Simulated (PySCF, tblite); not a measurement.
# C₆H₁₆BNO: infrared bands, NMR shifts and electronic excitations in gas and solvents, part 3 of 3

tblite 0.8.0 and PySCF 2.14.0. Atoms count from 0. Earlier steps stand in the parts before.

## (9) Nuclear shieldings: PBE0/pcSseg-1 in cyclohexane

Job settings and geometry (Å):

```
{"job": {"kind": "nmr", "xc": "PBE0", "basis": "pcSseg-1", "solvent": "cyclohexane", "pop": false}, "charge": 0, "multiplicity": 1}
C      1.940057     0.700180    -0.219974
C      2.065685    -0.549901     0.258184
C      3.295817    -0.966592     1.016987
B      0.968913    -1.654673     0.002542
N     -0.346572    -1.343574    -0.320623
C     -1.402427    -2.280411    -0.595367
O     -1.398277     1.444416    -0.365487
C     -1.359883     1.936547     0.943167
C     -2.447918     1.952811    -1.132561
H      2.719930     1.457299    -0.067885
H      1.057130     1.019815    -0.783698
H      4.015877    -0.142539     1.140048
H      3.806112    -1.798682     0.503374
H      3.035893    -1.347144     2.019426
H      1.266806    -2.831716     0.092372
H     -0.641152    -0.368022    -0.389457
H     -1.794870    -2.172407    -1.622343
H     -1.028715    -3.307944    -0.485563
H     -2.255312    -2.154657     0.095045
H     -2.274639     1.669196     1.506946
H     -0.487491     1.488971     1.439036
H     -1.252102     3.037809     0.957955
H     -2.373020     1.516377    -2.138262
H     -2.390504     3.054731    -1.220990
H     -3.435870     1.693141    -0.704678
```

Method: GIAO PBE0/pcSseg-1 NMR shielding, non-relativistic, IEF-PCM cyclohexane.

What it wrote:

```text
coarse grid: 19672 points
cycle   1  E = -392.4303269822  dE =  5.851e-01  |g| = 5.996e-01  |ddm| = 4.050e+00
cycle   2  E = -392.3937884537  dE =  3.654e-02  |g| = 7.645e-01  |ddm| = 1.127e+00
cycle   3  E = -392.5101831422  dE = -1.164e-01  |g| = 1.041e-01  |ddm| = 6.709e-01
cycle   4  E = -392.5121156621  dE = -1.933e-03  |g| = 3.033e-02  |ddm| = 8.794e-02
cycle   5  E = -392.5123237445  dE = -2.081e-04  |g| = 7.592e-03  |ddm| = 2.724e-02
cycle   6  E = -392.5123355887  dE = -1.184e-05  |g| = 3.501e-03  |ddm| = 8.460e-03
cycle   7  E = -392.5123386805  dE = -3.092e-06  |g| = 8.127e-04  |ddm| = 3.250e-03
final grid: 186608 points
cycle   8  E = -392.5732085672  dE = -4.881e-05  |g| = 1.274e-02  |ddm| = 3.100e-02
cycle   9  E = -392.5731877508  dE =  2.082e-05  |g| = 1.672e-02  |ddm| = 1.874e-02
cycle  10  E = -392.5732432193  dE = -5.547e-05  |g| = 1.917e-03  |ddm| = 1.058e-02
cycle  11  E = -392.5732440255  dE = -8.063e-07  |g| = 1.805e-04  |ddm| = 1.543e-03
cycle  12  E = -392.5732440305  dE = -4.968e-09  |g| = 1.156e-04  |ddm| = 2.502e-04
cycle  13  E = -392.5732440337  dE = -3.206e-09  |g| = 3.697e-05  |ddm| = 1.201e-04
cycle  14  E = -392.5732440340  dE = -3.186e-10  |g| = 7.969e-06  |ddm| = 3.094e-05
converged SCF energy = -392.5732440340

GIAO shielding tensors (ppm)
atom      isotropic    diamagn.    paramagn.     s11        s22        s33       span
  0 C       54.601     260.220    -205.619    -56.741     73.067    147.478    204.219
  1 C       27.832     263.386    -235.554    -95.195      2.025    176.666    271.861
  2 C      156.072     245.769     -89.696    138.561    146.845    182.811     44.250
  3 B       64.883     198.961    -134.078     32.509     61.003    101.136     68.627
  4 N      139.105     329.483    -190.379     18.578    176.303    222.433    203.856
  5 C      147.722     242.272     -94.549    128.614    130.145    184.409     55.795
  6 O      327.343     405.086     -77.743    301.367    314.229    366.432     65.065
  7 C      125.247     247.169    -121.922     96.082     98.276    181.384     85.302
  8 C      124.649     241.616    -116.967     94.034     96.942    182.971     88.936
  9 H       25.667      33.019      -7.352     23.238     25.314     28.450      5.211
 10 H       25.376      37.622     -12.246     21.351     26.973     27.803      6.452
 11 H       29.648      28.585       1.063     26.120     28.785     34.038      7.917
 12 H       29.182      27.272       1.910     25.629     27.412     34.507      8.879
 13 H       29.336      29.118       0.217     26.000     27.841     34.166      8.165
 14 H       26.584      33.258      -6.674     25.199     25.313     29.240      4.040
 15 H       24.893      39.329     -14.436     14.854     23.057     36.768     21.914
 16 H       28.445      28.694      -0.249     24.189     26.447     34.699     10.511
 17 H       28.279      28.527      -0.248     24.606     27.390     32.841      8.234
 18 H       28.423      29.422      -0.999     24.160     26.729     34.379     10.219
 19 H       28.243      30.807      -2.565     24.837     25.996     33.895      9.058
 20 H       27.488      33.765      -6.277     22.938     27.601     31.925      8.987
 21 H       28.245      30.047      -1.802     24.986     25.647     34.103      9.117
 22 H       27.407      29.762      -2.355     23.479     25.393     33.349      9.870
 23 H       28.048      27.414       0.633     24.225     25.675     34.243     10.019
 24 H       28.085      28.054       0.031     24.215     25.967     34.073      9.857
```

It took 46 s on 1 thread of Arm Neoverse V1, shared host; peak memory 1.3 GiB.

This run: δ C1 157.0, C0 130.2, C8 60.2, C7 59.6, H15 6.36, H10 5.88 ppm.

## (10) Run by run: NMR shifts

Shifts (ppm) of some atoms, chosen among heavy atoms and hydrogens apart, with basis size and wall time:

```
                          run    C8    C7   H15   H19    B3     N4     O6  functions  time
                PBE0/pcSseg-1  59.8  59.3  6.23  2.95  36.1  124.4    8.4        233  61 s
                  HF/pcSseg-1  53.9  53.2  5.86  2.80  40.7   97.4  -18.5        233  24 s
PBE0/pcSseg-1 in acetonitrile  60.7  60.0  6.53  3.13  36.1  132.5   13.8        233  49 s
 PBE0/pcSseg-1 in cyclohexane  60.2  59.6  6.36  3.01  36.1  127.8   10.9        233  46 s
```

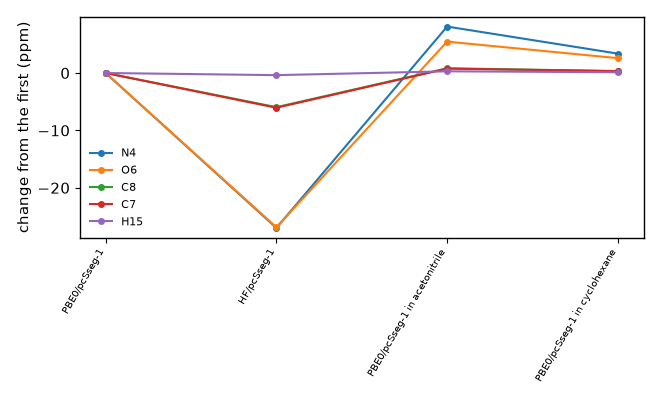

How five of the tabulated atoms move from run to run.

The continuum's effect on the ground state:

```
     solvent      ε  polarisation energy (Eh)  μ (D)
 cyclohexane   2.02                   -0.0025   3.86
acetonitrile  35.69                   -0.0067   4.24
```

## (11) Summary of results

What follows sums up all 3 parts.

| quantity | value |
| --- | --- |
| strongest single infrared mode (GFN2-xTB) | 2575 cm⁻¹, 189 km/mol |
| zero-point energy (GFN2-xTB) | 134.2 kcal/mol |
| point group | C1 |
| rotational constants (main isotopes) | 1.76, 0.80, 0.61 GHz |
| ¹³C shifts against TMS (PBE0/pcSseg-1) | 156.5, 129.5, 59.8, 59.3, 36.9, 28.7 ppm |
| ¹H shifts against TMS (PBE0/pcSseg-1) | 6.23, 5.86, 5.54, 4.74, 3.85, 3.83, 3.16, 3.12, 2.99, 2.95, 2.95, 2.78, 2.77, 2.09 ppm and more |
| ¹¹B shifts against BF3·OEt2 (PBE0/pcSseg-1) | 36.1 ppm |
| ¹⁵N shifts against NH3 (PBE0/pcSseg-1) | 124.4 ppm |
| ¹⁷O shifts against H2O (PBE0/pcSseg-1) | 8.4 ppm |
| surface potential, least and greatest | -0.97 V and 0.89 V |
| lowest singlet (B3LYP/def2-SVPD) | 5.48 eV (226 nm), f = 0.178 |
| lowest triplet | 3.72 eV |
| vertical ionisation energy (ΔSCF) | 8.37 eV |
| range of the shift of N4 (PBE0/pcSseg-1 runs) | 124.4 to 132.5 ppm |

In words: The lowest mode is slightly imaginary (11i cm⁻¹), a soft motion within the noise of the Hessian, so the minimum is not strictly shown. The strongest single mode, at 2575 cm⁻¹, moves mainly H14. GFN2-xTB is a fitted tight-binding method: band positions and strengths are rough. Its intensities can rank the bands wrongly. Over 8 steps the energy fell by 0.268 eV; of the close pairs, B3–O6 changed most, 4.092 to 3.917 Å (PBE0/def2-SVP). The structure rearranged or came apart on optimisation; the results belong to the end geometry, not to the formula as drawn. Shifts at one fixed geometry are not the observed spectrum, which averages over the motion. The lowest singlet, at 5.48 eV, is HOMO→LUMO 0.95 and is bright. The lowest triplet lies 1.76 eV below the lowest singlet (triplets in Tamm-Dancoff, singlets in full TDDFT). The continuum holds electrostatics alone: no hydrogen bonds to the solvent, and the gas-phase geometry is kept.
